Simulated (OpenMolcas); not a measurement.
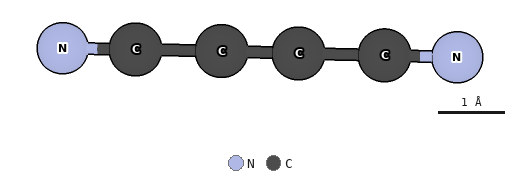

*The structure (ball-and-stick view, seen at a tilt).*

Bond lengths as drawn: C–C 1.22 to 1.36 Å and C–N 1.15 Å.

# Single-point calculation of C₄N₂ (part 1 of 2)

C₄N₂ (2-butynedinitrile), computed with CASPT2/ANO-RCC-VDZP, DKH2 (OpenMolcas 26.06).

The geometry comes from this level: GFN2-xTB.

**The input**
```
* C4N2 CASPT2
&gateway
coord
6
angstrom
N        0.017410      -3.015110       0.784650
C        0.011690      -1.902480       0.497960
C        0.004600      -0.587980       0.153080
C       -0.008180       0.589410      -0.147320
C       -0.011200       1.903060      -0.495720
N       -0.014320       3.013100      -0.792650
basis=ANO-RCC-VDZP
group=NoSym
ricd
&seward
&rasscf
fileorb=$CurrDir/step2.RasOrb
spin=1
nactel=2 0 0
inactive=18
ras2=2
orblisting=Nothing
orbappear=Compact
&caspt2
imaginary=0.2
```

Hardware: 1 thread of Arm Neoverse V1, 24 GiB of memory available, shared host.

Launch command:
```bash
export MOLCAS_MEM=1860
pymolcas step3.input > step3.log
```

**The program's output**
```
--- Start Module: gateway ---

                                              &GATEWAY

                       available to each process: 1.9 GB of memory, 1 thread

++    Symmetry information:
      ---------------------

                    Character Table for C1

                             E
                    a        1  x, y, xy, Rz, z, xz, Ry, yz, Rx, I
--

++    Basis set information:
      ----------------------

      Basis set label: N.ANO-RCC...3S2P1D.

      Electronic valence basis set:
      ------------------
      Associated Effective Charge   7.000000 au
      Associated Actual Charge      7.000000 au
      Nuclear Model: Point charge

      Shell  nPrim  nBasis  Cartesian Spherical Contaminant
         s      14       3        X
         p       9       2        X
         d       4       1                 X

      Basis set label: C.ANO-RCC...3S2P1D.

      Electronic valence basis set:
      ------------------
      Associated Effective Charge   6.000000 au
      Associated Actual Charge      6.000000 au
      Nuclear Model: Point charge

      Shell  nPrim  nBasis  Cartesian Spherical Contaminant
         s      14       3        X
         p       9       2        X
         d       4       1                 X

      Basis set label: N.ANO-RCC...3S2P1D.

      Electronic valence basis set:
      ------------------
      Associated Effective Charge   7.000000 au
      Associated Actual Charge      7.000000 au
      Nuclear Model: Point charge

      Shell  nPrim  nBasis  Cartesian Spherical Contaminant
         s      14       3        X
         p       9       2        X
         d       4       1                 X
--

++    Molecular structure info:
      -------------------------

                    ************************************************
                    **** Cartesian Coordinates / bohr, angstrom ****
                    ************************************************

     Center  Label                x              y              z                     x              y              z
        1      N1               0.032900      -5.697732       1.482774              0.017410      -3.015110       0.784650
        2      C2               0.022091      -3.595166       0.941008              0.011690      -1.902480       0.497960
        3      C3               0.008693      -1.111121       0.289279              0.004600      -0.587980       0.153080
        4      C4              -0.015458       1.113823      -0.278394             -0.008180       0.589410      -0.147320
        5      C5              -0.021165       3.596262      -0.936775             -0.011200       1.903060      -0.495720
        6      N6              -0.027061       5.693934      -1.497891             -0.014320       3.013100      -0.792650

                    ***************************************
                    *    InterNuclear Distances / bohr    *
                    ***************************************

               1 N1            2 C2            3 C3            4 C4            5 C5            6 N6
    1 N1       0.000000
    2 C2       2.171269        0.000000
    3 C3       4.739411        2.568153        0.000000
    4 C4       7.035719        4.864456        2.296348        0.000000
    5 C5       9.603930        7.432670        4.864520        2.568268        0.000000
    6 N6      11.775314        9.604063        7.035910        4.739696        2.171431        0.000000

                    *******************************************
                    *    InterNuclear Distances / angstrom    *
                    *******************************************

               1 N1            2 C2            3 C3            4 C4            5 C5            6 N6
    1 N1       0.000000
    2 C2       1.148986        0.000000
    3 C3       2.507988        1.359008        0.000000
    4 C4       3.723142        2.574159        1.215175        0.000000
    5 C5       5.082181        3.933200        2.574193        1.359069        0.000000
    6 N6       6.231228        5.082251        3.723243        2.508139        1.149072        0.000000

                    **************************************
                    *    Valence Bond Angles / degree    *
                    **************************************
                          Atom centers                 Phi
                      1 N1       2 C2       3 C3       179.75
                      2 C2       3 C3       4 C4       179.51
                      3 C3       4 C4       5 C5       179.28
                      4 C4       5 C5       6 N6       179.87

           ***************************************************************
           *              Valence Dihedral Angles / degree               *
           ***************************************************************
                    Atom centers                       Phi1     Phi2     Theta
           1 N1       2 C2       3 C3       4 C4        179.75   179.51   138.84
           2 C2       3 C3       4 C4       5 C5        179.51   179.28   176.73
           3 C3       4 C4       5 C5       6 N6        179.28   179.87    54.36
--

            Nuclear Potential Energy            144.61209794 au

--- Stop Module: gateway /rc=_RC_ALL_IS_WELL_ ---

--- Start Module: seward ---

                                              &SEWARD

                       available to each process: 1.9 GB of memory, 1 thread

               SEWARD will generate:
                  Multipole Moment integrals up to order  2
                  Kinetic Energy integrals
                  Nuclear Attraction integrals (point charge)
                  One-Electron Hamiltonian integrals
                  Velocity integrals
                  Relativistic Douglas-Kroll-Hess integrals:
                    - Parametrization         : EXP
                    - DKH order of Hamiltonian: 2
                    - DKH order of Properties : 0
                         - multipole moment operators
                         - electric potential operators
                         - contact operators
                  Orbital angular momentum around (  0.0002  -0.0001  -0.0004 )
                  Velocity quadrupole around (  0.0002  -0.0001  -0.0004 )
                  Atomic mean-field integrals
                  RI decomposed two-electron repulsion integrals stored Cholesky style
                   - acCD auxiliary basis
                   - CD Threshold:   1.00E-04

                   Integrals are discarded if absolute value <: 1.00E-14
                   Integral cutoff threshold is set to       <: 1.00E-16

            Nuclear Potential Energy            144.61209794 au

      Basis set specifications :
      Symmetry species         a
      Basis functions           84

--- Stop Module: seward /rc=_RC_ALL_IS_WELL_ ---
--- Module seward spent 2 seconds ---

--- Start Module: rasscf ---

                                              &RASSCF

                       available to each process: 1.9 GB of memory, 1 thread

      Header of the ONEINT file:
      --------------------------

      OrdInt status: non-squared

      Cartesian coordinates in angstrom:
      -----------------------------------------------------
      No.  Label        X            Y            Z
      -----------------------------------------------------
       1   N1         0.01741000  -3.01511000   0.78465000
       2   C2         0.01169000  -1.90248000   0.49796000
       3   C3         0.00460000  -0.58798000   0.15308000
       4   C4        -0.00818000   0.58941000  -0.14732000
       5   C5        -0.01120000   1.90306000  -0.49572000
       6   N6        -0.01432000   3.01310000  -0.79265000
      -----------------------------------------------------
      Nuclear repulsion energy =  144.61209794

++    Wave function specifications:
      -----------------------------

      Number of closed shell electrons          36
      Number of electrons in active shells       2
      Max number of holes in RAS1 space          0
      Max nr of electrons in RAS3 space          0
      Number of inactive orbitals               18
      Number of active orbitals                  2
      Number of secondary orbitals              64
      Spin quantum number                      0.0
      State symmetry                             1
--

++    Orbital specifications:
      -----------------------

      Symmetry species                           1
                                                 a
      Frozen orbitals                            0
      Inactive orbitals                         18
      Active orbitals                            2
      RAS1 orbitals                              0
      RAS2 orbitals                              2
      RAS3 orbitals                              0
      Secondary orbitals                        64
      Deleted orbitals                           0
      Number of basis functions                 84
--

++    CI expansion specifications:
      ----------------------------

      Number of CSFs                             3
      Number of spin combinations                3
      Number of determinants                     4
      Number of root(s) required                 1
      Root chosen for geometry opt.              1
      CI root used                               1

      highest root included in the CI            1
      max. size of the explicit Hamiltonian      3
--

++    Optimization specifications:
      ----------------------------

      RASSCF algorithm: LK RI/DF
      Maximum number of macro iterations       200
      Maximum number of SX iterations          100
      Threshold for RASSCF energy            1.000E-08
      Threshold for max MO rotation          1.000E-01
      Threshold for max BLB element          1.000E-04
      Level shift parameter                  5.000E-01
      Make Quasi-Newton update
--

      The MO-coefficients are taken from the file:
      step2.RasOrb
      Title: RASSCF average (pseudo-natural) orbitals

      Total molecular charge    0.00

      ************************************************************************************************************************
      *                                            Wave function control section                                             *
      ************************************************************************************************************************

                                         RASSCF iterations: Energy and convergence statistics
                                         ----------------------------------------------------

          iter iter root      energy       change     param      element    value   shift minimum  type update hh:mm:ss
 Nr of preliminary CI iterations:   1
        1   1    4    1  -260.48992998    0.00E+00   3.49E-05   15  20 1 -1.16E-05   0.04   0.00    SX    NO    0:00:00
        2   1    4    1  -260.48992998    2.08E-09  -3.23E-05   18  22 1 -7.75E-06   0.04   0.00    SX    NO    0:00:00
        3   1    4    1  -260.48992998   -3.04E-09   3.00E-05   17  23 1 -5.89E-06   0.04   0.00    SX    NO    0:00:00
        4   1    4    1  -260.48992998   -1.93E-09  -2.79E-05   18  22 1 -5.53E-06   0.04   0.00    SX    NO    0:00:00
      Convergence after  4 iterations
        5   1    4    1  -260.48992998   -5.55E-10  -2.79E-05   17  23 1 -5.25E-06   0.04   0.00    SX    NO    0:00:00

      ************************************************************************************************************************
                                                      Wave function printout:
                       occupation of active orbitals, and spin coupling of open shells (u,d: Spin up or down)
      ************************************************************************************************************************

      Note: transformation to natural orbitals
      has been made, which may change the order of the CSFs.

      printout of CI-coefficients larger than  0.05 for root  1
      energy=    -260.489930
      conf/sym  11     Coeff  Weight
             1  20   0.98335 0.96697
             3  02  -0.18174 0.03303

      Natural orbitals and occupation numbers for root  1
      sym 1:   1.933944   0.066056

      ************************************************************************************************************************
      *                                                    Final results                                                     *
      ************************************************************************************************************************

++    Final optimization conditions:
      ------------------------------

      Average CI energy                            -260.48992998
      RASSCF energy for state  1                   -260.48992998
      Super-CI energy                                -0.00000000
      RASSCF energy change                           -0.00000000
      Max change in MO coefficients              -3.233E-05
      Max non-diagonal density matrix element    -2.789E-05
      Maximum BLB matrix element                 -5.246E-06
      (orbital pair  17,  23 in symmetry   1)
      Norm of electronic gradient            1.970E-05
--
```

Time and hardware: the OpenMolcas run behind this (6 atoms in its input) took 6 s on one thread of Arm Neoverse V1. The machine was shared with other jobs.
